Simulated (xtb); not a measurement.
Energy and gradient calculation of C2H10AlNS

C2H10AlNS, computed with GFN1-xTB (xtb 6.7.1).

The geometry comes from this level: GFN2-xTB.

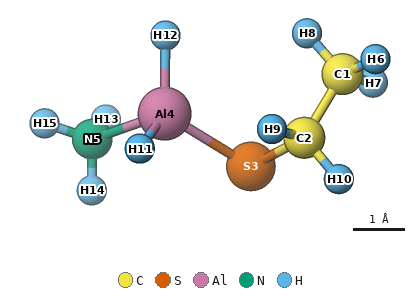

**Figure 1.** The input geometry (ball-and-stick view, seen at a tilt; atoms are numbered from 1 in the order of the input). Sticks mark near contacts.

### The input (in.coord)
```
$coord angs
     1.0515200     1.4227200     1.7599500  C
     1.3643000     1.0911700     0.3154200  C
    -0.1486500     1.1202400    -0.7191300  S
    -0.3006100    -1.0763100    -0.4684100  Al
    -1.9780200    -1.3747600    -1.6071000  N
     1.9678500     1.4411900     2.3486200  H
     0.5690500     2.3956600     1.8248700  H
     0.3772900     0.6735600     2.1757900  H
     1.8173000     0.0935700     0.2375300  H
     2.0491700     1.8204600    -0.1175400  H
     0.7974100    -1.8525500    -1.2420600  H
    -0.7391000    -1.5791800     0.9304700  H
    -2.7499700    -0.8578200    -1.1840700  H
    -1.8135500    -0.9735400    -2.5313900  H
    -2.2640000    -2.3444000    -1.7229500  H
$end
```

### File .CHRG
```
0
```

### File .UHF
```
0
```

Machine: 1 thread of Intel Xeon @ 2.90GHz (Ice Lake), 16 GiB of memory available, shared host.

Run as:
```bash
xtb --gfn 1 --grad --json -- in.coord > in.out 2> xtb.err
```

### The program's output
```
* xtb version 6.7.1
   ID    Z sym.   atoms
    1    6 C      1, 2
    2   16 S      3
    3   13 Al     4
    4    7 N      5
    5    1 H      6-15

           -------------------------------------------------
          |                Calculation Setup                |
           -------------------------------------------------

          program call               : xtb --gfn 1 --grad --json -- in.coord
          coordinate file            : in.coord
          omp threads                :                     1

           -------------------------------------------------
          |                 G F N 1 - x T B                 |
           -------------------------------------------------

      * Hamiltonian:
        H0-scaling (s, p, d)           1.850000    2.250000    2.000000
        zeta-weighting                 0.000000
      * Dispersion:
        s8                             2.400000
        a1                             0.630000
        a2                             5.000000
        s9                             0.000000
      * Repulsion:
        kExp                           1.500000
        rExp                           1.000000
      * Coulomb:
        alpha                          2.000000
        third order                    atomic
        anisotropic                    false
      * Halogen bond correction:
        rad-scale                      1.300000
        damping                        0.440000

          ...................................................
          :                      SETUP                      :
          :.................................................:
          :  # basis functions                  52          :
          :  # atomic orbitals                  50          :
          :  # shells                           32          :
          :  # electrons                        32          :
          :  # halogen bonds                     0          :
          :  max. iterations                   250          :
          :  Hamiltonian                  GFN1-xTB          :
          :  restarted?                      false          :
          :  GBSA solvation                  false          :
          :  PC potential                    false          :
          :  electronic temp.          300.0000000     K    :
          :  accuracy                    1.0000000          :
          :  -> integral cutoff          0.2500000E+02      :
          :  -> integral neglect         0.1000000E-07      :
          :  -> SCF convergence          0.1000000E-05 Eh   :
          :  -> wf. convergence          0.2000000E-04 e    :
          :  Broyden damping             0.4000000          :
          :  net charge                          0          :
          :  unpaired electrons                  0          :
          ...................................................

 iter      E             dE          RMSdq      gap      omega  full diag
   1    -17.9853923 -0.179854E+02  0.632E+00    5.82       0.0  T
   2    -18.0469999 -0.616076E-01  0.377E+00    5.67       1.0  T
   3    -18.0491297 -0.212978E-02  0.832E-01    4.98       1.0  T
   4    -18.0499676 -0.837953E-03  0.116E-01    5.15       1.0  T
   5    -18.0500968 -0.129218E-03  0.235E-02    5.15       1.1  T
   6    -18.0501004 -0.353374E-05  0.727E-03    5.17       3.6  T
   7    -18.0501006 -0.218895E-06  0.524E-04    5.18      49.3  T
   8    -18.0501006 -0.180029E-08  0.171E-04    5.18     150.7  T
   9    -18.0501006 -0.107367E-09  0.296E-05    5.18     871.8  T

   *** convergence criteria satisfied after 9 iterations ***

         #    Occupation            Energy/Eh            Energy/eV
      -------------------------------------------------------------
         1        2.0000           -0.8148615             -22.1735
       ...           ...                  ...                  ...
        10        2.0000           -0.4903187             -13.3423
        11        2.0000           -0.4773931             -12.9905
        12        2.0000           -0.4599067             -12.5147
        13        2.0000           -0.4466222             -12.1532
        14        2.0000           -0.4220602             -11.4848
        15        2.0000           -0.3859774             -10.5030
        16        2.0000           -0.3693399             -10.0503 (HOMO)
        17                         -0.1789783              -4.8702 (LUMO)
        18                         -0.1542436              -4.1972
        19                         -0.1325083              -3.6057
        20                         -0.1267630              -3.4494
        21                         -0.1121186              -3.0509
       ...                                ...                  ...
        50                          1.1543755              31.4122
      -------------------------------------------------------------
                  HL-Gap            0.1903616 Eh            5.1800 eV
             Fermi-level           -0.2741591 Eh           -7.4602 eV

 SCC (total)                   0 d,  0 h,  0 min,  0.015 sec
 SCC setup                      ...        0 min,  0.000 sec (  0.774%)
 Dispersion                     ...        0 min,  0.000 sec (  0.336%)
 classical contributions        ...        0 min,  0.000 sec (  0.169%)
 integral evaluation            ...        0 min,  0.004 sec ( 25.155%)
 iterations                     ...        0 min,  0.003 sec ( 23.695%)
 molecular gradient             ...        0 min,  0.007 sec ( 48.788%)
 printout                       ...        0 min,  0.000 sec (  1.016%)

         :::::::::::::::::::::::::::::::::::::::::::::::::::::
         ::                     SUMMARY                     ::
         :::::::::::::::::::::::::::::::::::::::::::::::::::::
         :: total energy             -17.884211052610 Eh    ::
         :: gradient norm              0.026467486896 Eh/a0 ::
         :: HOMO-LUMO gap              5.180003353732 eV    ::
         ::.................................................::
         :: SCC energy               -18.050100581487 Eh    ::
         :: -> electrostatic           0.030137685449 Eh    ::
         :: repulsion energy           0.171472171873 Eh    ::
         :: dispersion energy         -0.005582642997 Eh    ::
         :: halogen bond corr.         0.000000000000 Eh    ::
         :: add. restraining           0.000000000000 Eh    ::
         :: total charge               0.000000000000 e     ::
         :::::::::::::::::::::::::::::::::::::::::::::::::::::

           -------------------------------------------------
          |                Property Printout                |
           -------------------------------------------------

    * Orbital Energies and Occupations

         #    Occupation            Energy/Eh            Energy/eV
      -------------------------------------------------------------
         1        2.0000           -0.8148615             -22.1735
       ...           ...                  ...                  ...
         4        2.0000           -0.5932733             -16.1438
         5        2.0000           -0.5912374             -16.0884
         6        2.0000           -0.5907912             -16.0762
         7        2.0000           -0.5383585             -14.6495
         8        2.0000           -0.5235697             -14.2471
         9        2.0000           -0.5200081             -14.1501
        10        2.0000           -0.4903187             -13.3423
        11        2.0000           -0.4773931             -12.9905
        12        2.0000           -0.4599067             -12.5147
        13        2.0000           -0.4466222             -12.1532
        14        2.0000           -0.4220602             -11.4848
        15        2.0000           -0.3859774             -10.5030
        16        2.0000           -0.3693399             -10.0503 (HOMO)
        17                         -0.1789783              -4.8702 (LUMO)
        18                         -0.1542436              -4.1972
        19                         -0.1325083              -3.6057
        20                         -0.1267630              -3.4494
        21                         -0.1121186              -3.0509
        22                         -0.0978377              -2.6623
        23                         -0.0864324              -2.3519
        24                         -0.0704983              -1.9184
        25                         -0.0485486              -1.3211
        26                         -0.0414825              -1.1288
        27                         -0.0236247              -0.6429
       ...                                ...                  ...
        50                          1.1543755              31.4122
      -------------------------------------------------------------
                  HL-Gap            0.1903616 Eh            5.1800 eV
             Fermi-level           -0.2741591 Eh           -7.4602 eV

  Mulliken/CM5 charges         n(s)   n(p)   n(d)
     1C    -0.08494 -0.23384   1.010  3.075  0.000
     2C     0.03353 -0.05768   1.027  2.940  0.000
     3S    -0.25648 -0.26261   1.870  4.399 -0.013
     4Al    0.25147  0.06831   1.160  1.241  0.347
     5N    -0.41891 -0.98895   1.453  3.966  0.000
     6H     0.02397  0.07554   0.976  0.000  0.000
     7H     0.02810  0.08097   0.972  0.000  0.000
     8H     0.03450  0.08810   0.966  0.000  0.000
     9H     0.03108  0.09312   0.969  0.000  0.000
    10H     0.01670  0.07311   0.983  0.000  0.000
    11H    -0.16277 -0.08000   1.163  0.000  0.000
    12H    -0.16088 -0.07780   1.161  0.000  0.000
    13H     0.22220  0.40800   0.778  0.000  0.000
    14H     0.22247  0.40832   0.778  0.000  0.000
    15H     0.21996  0.40542   0.780  0.000  0.000

Wiberg/Mayer (AO) data.
largest (>0.10) Wiberg bond orders for each atom

 ---------------------------------------------------------------------------
     #   Z sym  total        # sym  WBO       # sym  WBO       # sym  WBO
 ---------------------------------------------------------------------------
     1   6 C    3.997 --     2 C    1.028     7 H    0.985     6 H    0.981
                             8 H    0.971
     2   6 C    3.992 --     1 C    1.028    10 H    0.986     3 S    0.952
                             9 H    0.950
     3  16 S    2.226 --     4 Al   1.112     2 C    0.952
     4  13 Al   3.417 --     3 S    1.112    12 H    0.865    11 H    0.862
                             5 N    0.397
     5   7 N    3.242 --    15 H    0.939    13 H    0.935    14 H    0.934
                             4 Al   0.397
     6   1 H    1.006 --     1 C    0.981
     7   1 H    1.013 --     1 C    0.985
     8   1 H    1.010 --     1 C    0.971
     9   1 H    1.009 --     2 C    0.950
    10   1 H    1.020 --     2 C    0.986
    11   1 H    0.974 --     4 Al   0.862
    12   1 H    0.975 --     4 Al   0.865
    13   1 H    0.957 --     5 N    0.935
    14   1 H    0.957 --     5 N    0.934
    15   1 H    0.954 --     5 N    0.939
 ---------------------------------------------------------------------------

Topologies differ in total number of bonds
Writing topology from bond orders to xtbtopo.mol

 dipole moment from electron density (au)
     X       Y       Z
  -1.7058  -0.8836  -1.0331  total (Debye):    5.544

           -------------------------------------------------
          | TOTAL ENERGY              -17.884211052610 Eh   |
          | GRADIENT NORM               0.026467486896 Eh/α |
          | HOMO-LUMO GAP               5.180003353732 eV   |
           -------------------------------------------------

------------------------------------------------------------------------
------------------------------------------------------------------------
 total:
 *  cpu-time:     0 d,  0 h,  0 min,  0.022 sec
 * ratio c/w:     1.000 speedup
 SCF:
 *  cpu-time:     0 d,  0 h,  0 min,  0.015 sec
 * ratio c/w:     1.000 speedup
```

### Standard error
```
normal termination of xtb
```

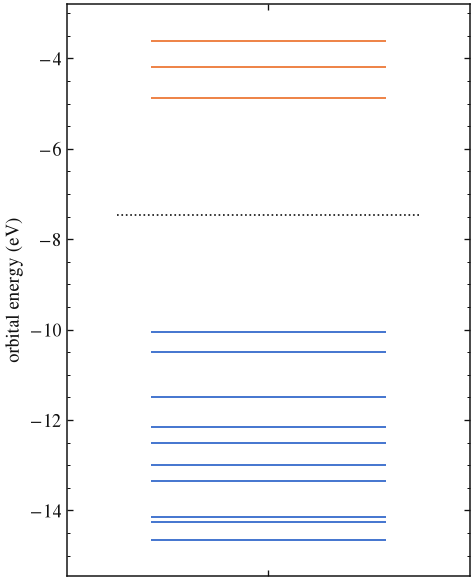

**Figure 2.** Orbital energies near the frontier; the dotted line parts filled from empty levels, and levels within 0.02 eV of each other stand side by side. Highest filled −10.05 eV, lowest empty −4.87 eV, 5.18 eV apart.

### Key numbers

- outcome: converged
- electrons treated: 32
- total energy: −17.884211 hartree
- dispersion energy: −0.005583 hartree
- basis functions: 52
- largest force: 0.709 eV/Å
- HOMO: −10.05 eV
- LUMO: −4.87 eV
- dipole moment: 5.54 D
- peak memory: 0.069 GiB
